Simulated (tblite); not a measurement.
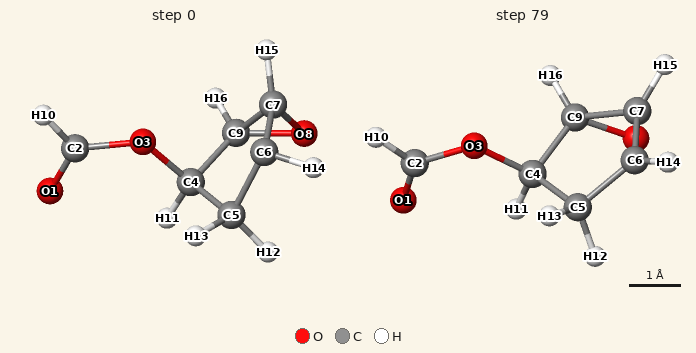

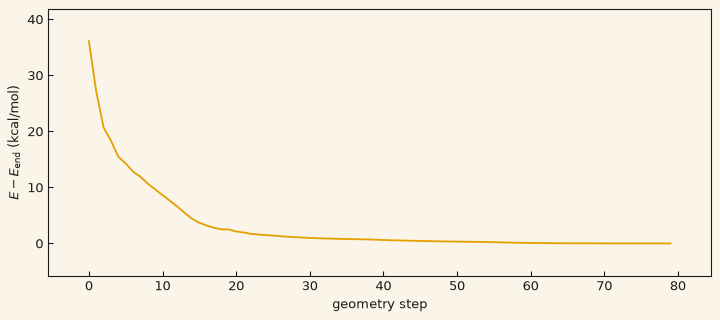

First and last geometry of a relaxation of C6H7O3 (multiplicity 2), with the history of the run. The picture is a ball-and-stick view, seen at a tilt.

All numbers below come from tblite, GFN2-xTB geometry optimisation, gas phase. 

What do the curves and the structures tell?

It converged. H15 moves most after the best rigid fit: 1.06 Å. Largest moves by element: H 1.06 Å, C 0.53 Å, O 0.53 Å. Some distances before and after: O1–C2 1.274 → 1.194 Å, C7–O8 1.374 → 1.431 Å, C7–C9 1.536 → 1.483 Å, C6–C7 1.492 → 1.443 Å. Bond angles that change, for instance: C5–C6–H14 106.6° → 124.4°, C7–C6–H14 110.5° → 125.2°, C9–C7–H15 112.7° → 123.1°. The energy falls by 36.1 kcal/mol in 79 geometry steps.

The GFN2-xTB geometry optimisation behind this (16 atoms in its input) needed 0.37 s on one thread of Arm Neoverse V2, with a peak memory of 0.18 GiB. The host was shared with other jobs, which can slow a run.
